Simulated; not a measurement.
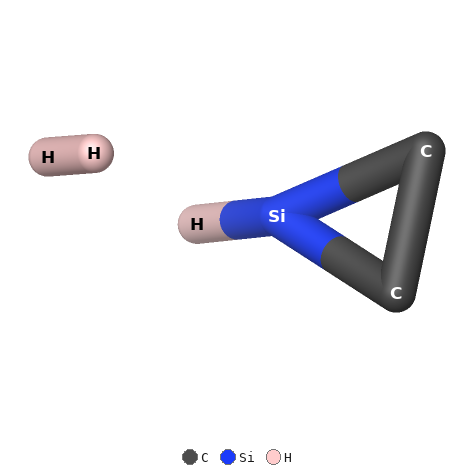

Charge +1, singlet. Computed geometry: PBE0-D4/def2-TZVP optimisation. No frequency run is at hand to confirm it as a minimum. Method: RKS PBE0-D4/def2-TZVPP.

Predict the main results.

The species is C₂H₃Si⁺.
- HOMO energy (Kohn–Sham orbital): −14.11 eV
- LUMO energy (Kohn–Sham orbital): −9.73 eV
- HOMO–LUMO gap: 4.38 eV

Run time: the PBE0-D4/def2-TZVPP run behind this (6 atoms in its input) needed 1.5 s of wall time on 2 threads of Arm Neoverse V1. The host was shared, so the time is rough. The program was a development build.
